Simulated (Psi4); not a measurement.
**Property calculation, with input and output: GeBH4**

- system: GeBH4, multiplicity 2, SMILES [BH2][GeH2]
- method: SCAN/def2-TZVPD, UKS (Psi4 1.11)

The geometry comes from this level: GFN2-xTB.

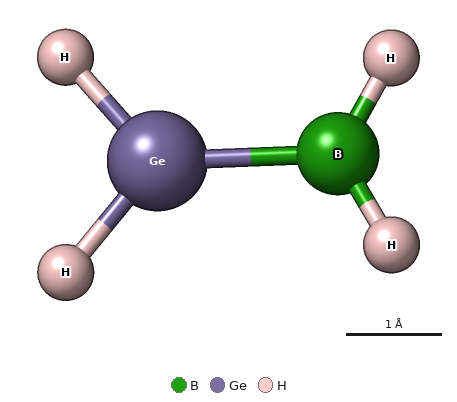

Figure 1. The structure (ball-and-stick view, seen at a tilt). Sticks mark near contacts.

## Summary

```csv
quantity,value
outcome,converged
total energy,−2104.332028 hartree
basis functions,127
⟨S²⟩,0.755
dipole moment,0.80 D
hardware,"1 thread of AMD EPYC (Zen 5), 16 GiB of memory available, shared host"
wall time,39 s
peak memory,1.2 GiB
```

## Input file (calc.py)
```python
import psi4

psi4.set_memory('1600 MB')
psi4.set_num_threads(1)
psi4.set_output_file('run.log', False)

mol = psi4.geometry("""
0 2
B     -0.012800    -1.089570     0.124830
Ge     0.012730     0.820130    -0.090400
H     -0.774610    -1.570630     0.870550
H      0.740510    -1.741390    -0.487720
H      0.891660     1.692480    -0.985930
H     -0.857490     1.888970     0.568670
symmetry c1
""")

options = {'reference': 'uks', 'puream': True, 'scf_type': 'df', 'dft_radial_points': 99, 'dft_spherical_points': 590, 'df_basis_scf': 'def2-universal-jkfit', 'maxiter': 150}
psi4.set_options(options)

e_tot, wfn = psi4.energy("scan/def2-TZVPD", return_wfn=True)
psi4.oeprop(wfn, "DIPOLE", "QUADRUPOLE", "MULLIKEN_CHARGES", "LOWDIN_CHARGES", title="SCAN")
print(f'total energy {e_tot:.8f} hartree = {e_tot * 27.211386:.5f} eV')
```

Launched with:
```bash
python calc.py
```

## What the program printed
```
,

    h
    h
    h

    -----------------------------------------------------------------------

    Memory:     1.5 GiB
    Threads:    1
                ecpint, einsums, f̶o̶r̶t̶e̶, gauxc, gcp, g̶d̶m̶a̶, geometric, g̶p̶u̶_̶d̶f̶c̶c̶,
                i̶n̶t̶e̶g̶r̶a̶t̶o̶r̶x̶x̶, i̶p̶i̶, libefp, m̶d̶i̶, m̶p̶2̶d̶, m̶r̶c̶c̶, ooo,
                o̶p̶e̶n̶f̶e̶r̶m̶i̶o̶n̶p̶s̶i̶4̶, pcmsolver, p̶s̶i̶4̶f̶o̶c̶k̶c̶i̶, p̶s̶i̶x̶a̶s̶,
                p̶y̶e̶i̶n̶s̶u̶m̶s̶, r̶e̶s̶p̶, s̶i̶m̶i̶n̶t̶, s̶n̶s̶m̶p̶2̶,
                v̶2̶r̶d̶m̶_̶c̶a̶s̶s̶c̶f̶

   => Loading Basis Set <=

    Name: DEF2-TZVPD
    Role: ORBITAL
    Keyword: BASIS

         ---------------------------------------------------------
                                   SCF
                              UKS Reference
                        1 Threads,   1525 MiB Core
         ---------------------------------------------------------

  ==> Geometry <==

    Molecular point group: c1
    Full point group: C1

    Geometry (in Angstrom), charge = 0, multiplicity = 2:

       Center              X                  Y                   Z               Mass
    ------------   -----------------  -----------------  -----------------  -----------------
         B           -0.021794514305    -1.639256654067     0.184888174445    11.009305360000
         GE           0.003735485695     0.270443345933    -0.030341825555    73.921177761000
         H           -0.783604514305    -2.120316654067     0.930608174445     1.007825032230
         H            0.731515485695    -2.291076654067    -0.427661825555     1.007825032230
         H            0.882665485695     1.142793345933    -0.925871825555     1.007825032230
         H           -0.866484514305     1.339283345933     0.628728174445     1.007825032230

  Running in c1 symmetry.

  Rotational constants: A =      3.45411  B =      0.34740  C =      0.31566 [cm^-1]
  Rotational constants: A = 103551.63639  B =  10414.75609  C =   9463.11876 [MHz]
  Nuclear repulsion =   86.055500737404273

  Charge       = 0
  Multiplicity = 2
  Electrons    = 41
  Nalpha       = 21
  Nbeta        = 20

  ==> Algorithm <==

  SCF Algorithm Type is DF.
  DIIS enabled.
  MOM disabled.
  Fractional occupation disabled.
  Guess Type is SAD.
  Energy threshold   = 1.00e-06
  Density threshold  = 1.00e-06
  Integral threshold = 1.00e-12

  ==> Primary Basis <==

  Basis Set: DEF2-TZVPD
    Blend: DEF2-TZVPD
    Number of shells: 51
    Number of basis functions: 127
    Number of Cartesian functions: 141
    Spherical Harmonics?: true
    Max angular momentum: 3

  ==> DFT Potential <==

   => LibXC <=

    Version 7.1.2

   => Composite Functional: SCAN <=

    Deriv               =              1
    GGA                 =           TRUE
    Meta                =           TRUE

    Exchange Hybrid     =          FALSE
    MP2 Hybrid          =          FALSE

   => Exchange Functionals <=

    1.0000   XC_MGGA_X_SCAN

   => Correlation Functionals <=

    1.0000   XC_MGGA_C_SCAN

   => LibXC Density Thresholds  <==

    XC_MGGA_C_SCAN:  1.00E-15
    XC_MGGA_X_SCAN:  1.00E-15

   => Molecular Quadrature <=

    Radial Scheme          =       TREUTLER
    Pruning Scheme         =           NONE
    Nuclear Scheme         =       TREUTLER

    Blocking Scheme        =         OCTREE
    BS radius alpha        =              1
    Pruning alpha          =              1
    Radial Points          =             99
    Spherical Points       =            590
    Total Points           =         337489
    Total Blocks           =           2462
    Max Points             =            256
    Max Functions          =            126
    Weights Tolerance      =       1.00E-15

   => Loading Basis Set <=

    Name: DEF2-UNIVERSAL-JKFIT
    Role: JKFIT
    Keyword: DF_BASIS_SCF

  ==> Integral Setup <==

  DFHelper Memory: AOs need 0.055 GiB; user supplied 0.055 GiB.
  SCF_SUBTYPE=INCORE selected. In-core MEM_DF algorithm will be used.
  Using in-core AOs.

  ==> MemDFJK: Density-Fitted J/K Matrices <==

    J tasked:                   Yes
    K tasked:                    No
    wK tasked:                   No
    Memory [MiB]:                56
    Algorithm:                 Core
    Schwarz Cutoff:           1E-12
    Mask sparsity (%):       0.1984
    Fitting Condition:        1E-10

   => Auxiliary Basis Set <=

  Basis Set: DEF2-UNIVERSAL-JKFIT
    Blend: DEF2-UNIVERSAL-JKFIT
    Number of shells: 109
    Number of basis functions: 413
    Number of Cartesian functions: 540
    Spherical Harmonics?: true
    Max angular momentum: 5

  Cached 33.3% of DFT collocation blocks in 0.868 [GiB].

  Minimum eigenvalue in the overlap matrix is 1.9426726845E-04.
  Reciprocal condition number of the overlap matrix is 2.4056434744E-05.
    Using symmetric orthogonalization.

  ==> Pre-Iterations <==

  SCF Guess: Superposition of Atomic Densities via on-the-fly atomic UHF (no occupation information).

   -------------------------
    Irrep   Nso     Nmo
   -------------------------
     A        127     127
   -------------------------
    Total     127     127
   -------------------------

  ==> Iterations <==

                           Total Energy        Delta E     RMS |[F,P]|

   @DF-UKS iter SAD: -2101.01639000887963   -2.10102e+03   0.00000e+00
   @DF-UKS iter   1: -2102.61029717081647   -1.59391e+00   2.49331e-02 DIIS/ADIIS
   @DF-UKS iter   2: -2077.65603672465704    2.49543e+01   9.69461e-02 DIIS/ADIIS
   @DF-UKS iter   3: -2103.00552568782405   -2.53495e+01   2.46912e-02 DIIS/ADIIS
   @DF-UKS iter   4: -2104.31811153201352   -1.31259e+00   1.24024e-03 DIIS/ADIIS
   @DF-UKS iter   5: -2104.31638588249007    1.72565e-03   1.09660e-03 DIIS/ADIIS
   @DF-UKS iter   6: -2104.33157943021479   -1.51935e-02   1.90059e-04 DIIS/ADIIS
   @DF-UKS iter   7: -2104.33201428998564   -4.34860e-04   3.32466e-05 DIIS
   @DF-UKS iter   8: -2104.33202671236268   -1.24224e-05   1.08492e-05 DIIS
   @DF-UKS iter   9: -2104.33202828633830   -1.57398e-06   2.80889e-06 DIIS
   @DF-UKS iter  10: -2104.33202838118268   -9.48444e-08   9.09409e-07 DIIS
  Energy and wave function converged.

  ==> Post-Iterations <==

   Electrons on quadrature grid:
      Nalpha   =   20.9999998951 ; deviation = -1.049e-07
      Nbeta    =   19.9999999554 ; deviation = -4.455e-08
      Ntotal   =   40.9999998506 ; deviation = -1.494e-07

   @Spin Contamination Metric:   5.460700395E-03
   @S^2 Expected:                7.500000000E-01
   @S^2 Observed:                7.554607004E-01
   @S   Expected:                5.000000000E-01
   @S   Observed:                5.000000000E-01

    Orbital Energies [Eh]
    ---------------------

    Alpha Occupied:

       1A   -398.258042     2A    -49.622378     3A    -44.106237
       4A    -44.102850     5A    -44.101277     6A     -6.635421
       7A     -6.168578     8A     -4.322967     9A     -4.314878
      10A     -4.311518    11A     -1.132542    12A     -1.129674
      13A     -1.128002    14A     -1.124333    15A     -1.123053
      16A     -0.551459    17A     -0.452797    18A     -0.345226
      19A     -0.304148    20A     -0.302101    21A     -0.215732

    Alpha Virtual:

      22A     -0.074217    23A      0.000877    24A      0.020270
      25A      0.030240    26A      0.054045    27A      0.071946
      28A      0.084079    29A      0.101144    30A      0.116361
      31A      0.118242    32A      0.129634    33A      0.130050
      34A      0.150475    35A      0.167985    36A      0.180412
      37A      0.181886    38A      0.200987    39A      0.221642
      40A      0.232765    41A      0.248903    42A      0.270501
      43A      0.273021    44A      0.274815    45A      0.287708
      46A      0.291543    47A      0.296459    48A      0.333619
      49A      0.352790    50A      0.355220    51A      0.359709
      52A      0.366332    53A      0.380074    54A      0.407268
      55A      0.416949    56A      0.433082    57A      0.467170
      58A      0.502716    59A      0.505106    60A      0.507783
      61A      0.514822    62A      0.556212    63A      0.594215
      64A      0.620408    65A      0.629215    66A      0.630572
      67A      0.634925    68A      0.661138    69A      0.721266
      70A      0.761640    71A      0.766133    72A      0.915431
      73A      0.921564    74A      0.976098    75A      1.013511
      76A      1.017741    77A      1.074623    78A      1.085107
      79A      1.095299    80A      1.125085    81A      1.182295
      82A      1.187031    83A      1.195299    84A      1.268309
      85A      1.268379    86A      1.285671    87A      1.291151
      88A      1.406675    89A      1.511339    90A      1.573080
      91A      1.663753    92A      1.768774    93A      1.845048
      94A      1.896667    95A      1.938299    96A      1.943925
      97A      1.973074    98A      1.999797    99A      2.033012
     100A      2.045633   101A      2.051431   102A      2.100767
     103A      2.231279   104A      2.257447   105A      2.307401
     106A      2.393018   107A      2.434340   108A      2.540050
     109A      2.583930   110A      2.618527   111A      2.762213
     112A      2.767771   113A      2.774000   114A      2.825919
     115A      2.945985   116A      2.954220   117A      3.001587
     118A      3.056041   119A      3.088112   120A      3.216564
     121A      3.235827   122A      3.592732   123A      3.929245
     124A      4.444943   125A      4.816670   126A      5.974621
     127A     14.528176

    Beta Occupied:

       1A   -398.257363     2A    -49.622942     3A    -44.105723
       4A    -44.102506     5A    -44.100923     6A     -6.631339
       7A     -6.168484     8A     -4.321552     9A     -4.314733
      10A     -4.311456    11A     -1.128459    12A     -1.126585
      13A     -1.124692    14A     -1.123884    15A     -1.122563
      16A     -0.530207    17A     -0.443527    18A     -0.343298
      19A     -0.302582    20A     -0.293467

    Beta Virtual:

      21A     -0.149898    22A     -0.029764    23A      0.019446
      24A      0.033995    25A      0.038685    26A      0.071046
      27A      0.088399    28A      0.104665    29A      0.119406
      30A      0.131906    31A      0.140178    32A      0.143141
      33A      0.157090    34A      0.168357    35A      0.190454
      36A      0.191156    37A      0.196090    38A      0.208463
      39A      0.247418    40A      0.265312    41A      0.267071
      42A      0.287029    43A      0.293360    44A      0.298622
      45A      0.301068    46A      0.316291    47A      0.316636
      48A      0.350362    49A      0.372759    50A      0.374378
      51A      0.376614    52A      0.394640    53A      0.406219
      54A      0.441164    55A      0.445693    56A      0.450583
      57A      0.487192    58A      0.508316    59A      0.511698
      60A      0.534316    61A      0.541180    62A      0.582026
      63A      0.611466    64A      0.624088    65A      0.660978
      66A      0.665010    67A      0.668668    68A      0.685149
      69A      0.737088    70A      0.778796    71A      0.799528
      72A      0.924628    73A      0.936868    74A      1.007835
      75A      1.030812    76A      1.033959    77A      1.091112
      78A      1.100334    79A      1.112959    80A      1.135085
      81A      1.193624    82A      1.199313    83A      1.221231
      84A      1.274591    85A      1.284953    86A      1.292921
      87A      1.311435    88A      1.416205    89A      1.523995
      90A      1.591080    91A      1.672682    92A      1.768025
      93A      1.835194    94A      1.911192    95A      1.953419
      96A      1.958244    97A      1.969499    98A      2.022424
      99A      2.042870   100A      2.049991   101A      2.055816
     102A      2.103996   103A      2.230470   104A      2.258481
     105A      2.319612   106A      2.393084   107A      2.444169
     108A      2.542798   109A      2.574365   110A      2.618229
     111A      2.747715   112A      2.772575   113A      2.785504
     114A      2.826765   115A      2.938951   116A      2.963407
     117A      3.007683   118A      3.076759   119A      3.095524
     120A      3.221900   121A      3.242962   122A      3.603198
     123A      3.934554   124A      4.446728   125A      4.817247
     126A      5.971155   127A     14.531179

    Final Occupation by Irrep:
              A
    DOCC [    20 ]
    SOCC [     1 ]
    NA   [    21 ]
    NB   [    20 ]

  @DF-UKS Final Energy: -2104.33202838118268

   => Energetics <=

    Nuclear Repulsion Energy =             86.0555007374042731
    One-Electron Energy =               -3101.1707094636594775
    Two-Electron Energy =                 995.5038925760454731
    DFT Exchange-Correlation Energy =     -84.7207122309728078
    Empirical Dispersion Energy =           0.0000000000000000
    VV10 Nonlocal Energy =                  0.0000000000000000
    Total Energy =                      -2104.3320283811826812

  UHF NO Occupations:
  HONO-2 :   19  A 1.9994394
  HONO-1 :   20  A 1.9982205
  HONO-0 :   21  A 1.0000000
  LUNO+0 :   22  A 0.0017795
  LUNO+1 :   23  A 0.0005606
  LUNO+2 :   24  A 0.0001916
  LUNO+3 :   25  A 0.0001216

Computation Completed

Properties will be evaluated at   0.000000,   0.000000,   0.000000 [a0]

Properties computed using the SCF density matrix

 Multipole Moments:

 ------------------------------------------------------------------------------------
     Multipole            Electronic (a.u.)      Nuclear  (a.u.)        Total (a.u.)
 ------------------------------------------------------------------------------------

 L = 1.  Multiply by 2.5417464519 to convert [e a0] to [Debye]
 Dipole X            :          0.0526631           -0.0478953            0.0047678
 Dipole Y            :          3.0943118           -2.7805672            0.3137446
 Dipole Z            :         -0.3363003            0.3010431           -0.0352572
 Magnitude           :                                                    0.3157554

 ------------------------------------------------------------------------------------

	total time  =         37 seconds =       0.62 minutes

Properties will be evaluated at   0.000000,   0.000000,   0.000000 [a0]

Properties computed using the SCAN density matrix

 Multipole Moments:

 ------------------------------------------------------------------------------------
     Multipole            Electronic (a.u.)      Nuclear  (a.u.)        Total (a.u.)
 ------------------------------------------------------------------------------------

 L = 1.  Multiply by 2.5417464519 to convert [e a0] to [Debye]
 Dipole X            :          0.0526631           -0.0478953            0.0047678
 Dipole Y            :          3.0943118           -2.7805672            0.3137446
 Dipole Z            :         -0.3363003            0.3010431           -0.0352572
 Magnitude           :                                                    0.3157554

 L = 2.  Multiply by 1.3450342976 to convert [e a0^2] to [Debye ang]
 Quadrupole XX       :        -29.1405819            9.5771182          -19.5634637
 Quadrupole XY       :         -0.1044399            0.1597309            0.0552911
 Quadrupole XZ       :          9.2452594           -8.6700562            0.5752032
 Quadrupole YY       :       -123.3377693          102.2064132          -21.1313561
 Quadrupole YZ       :         10.8596913          -10.6681729            0.1915185
 Quadrupole ZZ       :        -28.3960853            8.9342407          -19.4618446
 Traceless XX        :         31.1508969          -30.6621392            0.4887578
 Traceless YY        :        -63.0462905           61.9671559           -1.0791346
 Traceless ZZ        :         31.8953936          -31.3050167            0.5903769

 ------------------------------------------------------------------------------------
  Mulliken Charges: (a.u.)
   Center  Symbol    Alpha    Beta     Spin     Total
       1     B     2.55691  2.25952  0.29739  0.18357
       2    GE    16.55216 15.74145  0.81071 -0.29361
       3     H     0.48528  0.49762 -0.01234  0.01710
       4     H     0.48529  0.49769 -0.01240  0.01703
       5     H     0.46013  0.50178 -0.04165  0.03809
       6     H     0.46024  0.50195 -0.04171  0.03781

   Total alpha = 21.00000, Total beta = 20.00000, Total charge = -0.00000

  Lowdin Charges: (a.u.)
   Center  Symbol    Alpha    Beta     Spin     Total
       1     B     2.88209  2.51927  0.36281 -0.40136
       2    GE    15.83648 15.32896  0.50752  0.83456
       3     H     0.54627  0.51722  0.02905 -0.06349
       4     H     0.54638  0.51729  0.02909 -0.06368
       5     H     0.59431  0.55856  0.03575 -0.15287
       6     H     0.59447  0.55869  0.03578 -0.15316

  Total alpha = 21.00000, Total beta = 20.00000, Total charge = -0.00000
```

## Standard output
```
total energy -2104.33202838 hartree = -57261.79110 eV
```
